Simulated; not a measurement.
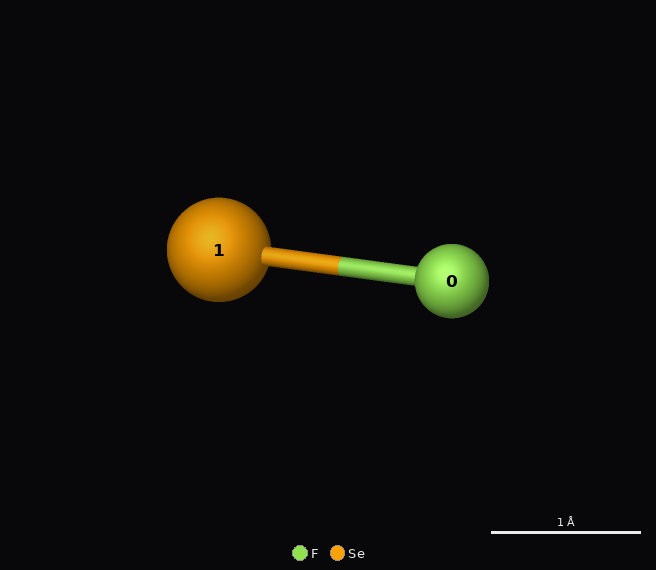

The structure as it stands in the input. Atoms are numbered from 0, in the order of the input.

Input:

```yaml
crystal:
  periodic: [false, false, false]
  atoms:
    - {symbol: F, position_ang: [0.000000, -0.000000, 0.035021]}
    - {symbol: Se, position_ang: [-0.000000, 0.000000, 1.772589]}
basis:
  gaussian: {orbitals: def2-SVP}
magnetization: {spin_polarized: false, initial_magnetization: 1}
hamiltonian: {xc: {name: PBE}}
md: {timestep: 0.5 fs, n_steps: 20, ensemble: nvt_nose_hoover, temperature: 500, initial_velocities: maxwell_boltzmann, seed: 812}
```

It was started with:

```sh
dft run in.yaml --threads 4 --pin off --events-out ev --progress --plain --max-ram 10444MiB
```

Output (its end):

```
mean field -68042.31417038 eV, -2500.5089250245 hartree, gradient 1.9e-5 eV, S^2 0.750000; 4 other end points of the search recorded, 0 dependent functions left out
the calculation of the forces begins
reference -68042.31418737 eV, -2500.5089256487 hartree; 22, 21 occupied and 24, 25 virtual orbitals, 494 factors
md step    20: t =    10.00 fs  T =   295.1 K  F+E_penalty+E_count = -68042.31417038 eV  E_kin = 0.012716 eV  conserved = -68042.30148227 eV  (79 SCF iters)
Total energy: -68042.31418737 eV, -2500.5089256487 hartree
Atom 0 at     0.000000    -0.000000     0.040944 Å, force     0.000000    -0.000000    -1.322490 eV/Å
Atom 1 at    -0.000000    -0.000000     1.771164 Å, force     0.000000     0.000000     1.322490 eV/Å
Dipole moment:    -0.000000     0.000000     0.260714 e Å
```

The run converged.

Time and hardware: the run behind this (2 atoms in its input) needed 5.5 s of wall time on 4 threads of Arm Neoverse V2. The host was shared, so the time is rough. The program was a development build.
